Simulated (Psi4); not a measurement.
**CH2NSn (SMILES N#[C][SnH2]): UM06-L/def2-TZVPD (core potential, sweep point 8)**

What is the vertical ionisation energy of CH2NSn at UM06-L/def2-TZVPD (core potential, sweep point 8)? 

Program for the calculation: Psi4 1.11.

## Step 1: The system as given

CH2NSn has 5 atoms, charge 0, and is taken as a doublet. SMILES: `N#[C][SnH2]`. Geometry: relaxed at PBE0-D4/def2-TZVP.

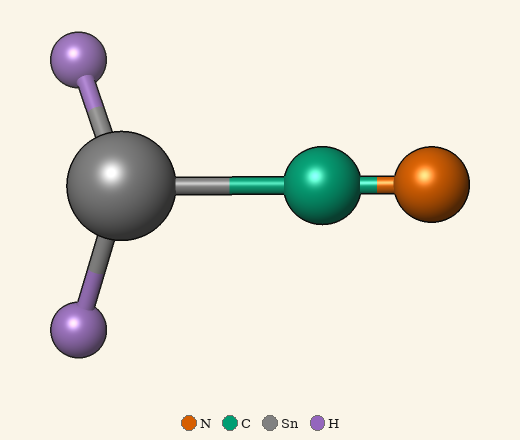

Viewed from a chosen angle; nitrogen orange, carbon teal, tin grey, hydrogen purple.

## Step 2: The energy at UM06-L/def2-TZVPD (core potential, sweep point 8)

calc.in

```
memory 1600 mb

molecule mol {
  0 2
  N      0.833800    -1.535700     1.665600
  C      0.506000    -0.851500     0.796000
  Sn     0.009600     0.331100    -0.886300
  H     -1.648500     0.038200    -1.184000
  H      0.349000     1.944400    -0.432600
  symmetry c1
}

set reference uks
set puream true
set scf_type pk
set dft_radial_points 99
set dft_spherical_points 590
set maxiter 150

energy("m06-l/def2-TZVPD")
print_variables()
```

The run is started by

```bash
$ psi4 -n 1 calc.in calc.out
```

calc.out, shortened:

```text
[...]
    !!!  WARNING: ECP capability is in beta. Please check occupations closely.  !!!
[...]
  Running in c1 symmetry.
[...]
  Nuclear repulsion =   94.907877767547262
[...]
  Multiplicity = 2
[...]
  Nalpha       = 19
  Nbeta        = 18
[...]
    Number of basis functions: 148
[...]
   @UKS iter   1:  -308.10855372956763   -1.10599e+00   6.02114e-03 ADIIS/DIIS
[...]
   @UKS iter  11:  -308.47331159576942   -3.71926e-08   4.40175e-07 DIIS
[...]
   @S^2 Observed:                7.517360448E-01
[...]
    Orbital Energies [Eh]
    ---------------------
    Alpha Occupied:
       1A    -14.168355     2A    -10.063840     3A     -5.043236
       4A     -3.398796     5A     -3.396228     6A     -3.393108
       7A     -1.003878     8A     -1.002083     9A     -1.001326
      10A     -0.998005    11A     -0.997961    12A     -0.857267
      13A     -0.530421    14A     -0.403153    15A     -0.345178
      16A     -0.324027    17A     -0.310709    18A     -0.309346
      19A     -0.216508
    Alpha Virtual:
      20A     -0.035444    21A     -0.033527    22A     -0.022565
      23A      0.001712    24A      0.026302    25A      0.028566
[...]
  @UKS Final Energy:  -308.47331159576942
   => Energetics <=
    Nuclear Repulsion Energy =             94.9078777675472622
    One-Electron Energy =                -691.3024682908808245
    Two-Electron Energy =                 319.1611639369613727
    DFT Exchange-Correlation Energy =     -31.2398850093971738
    Empirical Dispersion Energy =           0.0000000000000000
    VV10 Nonlocal Energy =                  0.0000000000000000
    Total Energy =                       -308.4733115957694167
[...]
 Multipole Moments:
 ------------------------------------------------------------------------------------
     Multipole            Electronic (a.u.)      Nuclear  (a.u.)        Total (a.u.)
 ------------------------------------------------------------------------------------
 L = 1.  Multiply by 2.5417464519 to convert [e a0] to [Debye]
 Dipole X            :         -6.7553228            6.3960812           -0.3592416
 Dipole Y            :         18.0643209          -17.1723876            0.8919333
 Dipole Z            :        -27.9299745           26.6182836           -1.3116909
 Magnitude           :                                                    1.6263864
[...]
```

It took 47 s on 1 thread of Intel Xeon 6975P-C (Granite Rapids), shared host; peak memory 1.2 GiB.

## Step 3: The singlet cation

ch2nsn.inp

```
memory 1.6 GB

molecule geom {
  1 1
  N      0.833800    -1.535700     1.665600
  C      0.506000    -0.851500     0.796000
  Sn     0.009600     0.331100    -0.886300
  H     -1.648500     0.038200    -1.184000
  H      0.349000     1.944400    -0.432600
  symmetry c1
}

set {
  basis                def2-TZVPD
  puream               true
  scf_type             pk
  dft_radial_points    99
  dft_spherical_points 590
}

energy_value, wavefunction = energy('m06-l', return_wfn=True)
print_variables()
```

The run is started by

```bash
$ psi4 -n 1 ch2nsn.inp ch2nsn.out
```

ch2nsn.out, shortened:

```text
[...]
    !!!  WARNING: ECP capability is in beta. Please check occupations closely.  !!!
[...]
  Running in c1 symmetry.
[...]
  Nuclear repulsion =   94.907877767547262
[...]
  Multiplicity = 1
[...]
  Nalpha       = 18
  Nbeta        = 18
[...]
    Number of basis functions: 148
[...]
   @RKS iter   1:  -307.88197086270759   -8.79404e-01   5.37665e-03 ADIIS/DIIS
[...]
   @RKS iter  11:  -308.14789336072391   -6.41611e-08   6.90610e-07 DIIS
[...]
    Orbital Energies [Eh]
    ---------------------
    Doubly Occupied:
       1A    -14.386393     2A    -10.277495     3A     -5.317157
       4A     -3.679936     5A     -3.665968     6A     -3.662726
       7A     -1.278830     8A     -1.276262     9A     -1.274480
      10A     -1.264980    11A     -1.264189    12A     -1.063705
      13A     -0.763263    14A     -0.623241    15A     -0.568821
      16A     -0.526186    17A     -0.514847    18A     -0.508180
[...]
  @RKS Final Energy:  -308.14789336072391
   => Energetics <=
    Nuclear Repulsion Energy =             94.9078777675472622
    One-Electron Energy =                -682.2333581306869519
    Two-Electron Energy =                 310.1383868207750538
    DFT Exchange-Correlation Energy =     -30.9607998183592485
    Empirical Dispersion Energy =           0.0000000000000000
    VV10 Nonlocal Energy =                  0.0000000000000000
    Total Energy =                       -308.1478933607239128
[...]
 Multipole Moments:
 ------------------------------------------------------------------------------------
     Multipole            Electronic (a.u.)      Nuclear  (a.u.)        Total (a.u.)
 ------------------------------------------------------------------------------------
 L = 1.  Multiply by 2.5417464519 to convert [e a0] to [Debye]
 Dipole X            :         -6.6049985            6.3960812           -0.2089173
 Dipole Y            :         17.9913594          -17.1723876            0.8189718
 Dipole Z            :        -28.1440396           26.6182836           -1.5257559
 Magnitude           :                                                    1.7442168
[...]
```

Run time: 33 s. Hardware: 1 thread of Intel Xeon 6975P-C (Granite Rapids), shared host; peak memory 1.2 GiB.

## Step 4: Results

At UM06-L/def2-TZVPD (core potential, sweep point 8):

```
                                          quantity          value
                      doublet CH2NSn: total energy  -308.47331 Eh
                     doublet CH2NSn: dipole moment         4.13 D
doublet CH2NSn: HOMO energy (highest over α and β)       -5.89 eV
 doublet CH2NSn: LUMO energy (lowest over α and β)       -4.90 eV
                              doublet CH2NSn: ⟨S²⟩          0.752
                      singlet cation: total energy  -308.14789 Eh
                       singlet cation: HOMO energy      -13.83 eV
                       singlet cation: LUMO energy      -11.78 eV
                     singlet cation: HOMO–LUMO gap        2.05 eV
vertical ionisation energy (to the singlet cation)       8.855 eV
```

What this shows: The vertical ionisation energy comes to 8.86 eV (854 kJ/mol). Only the singlet of the ionised species was computed; a triplet could lie lower.
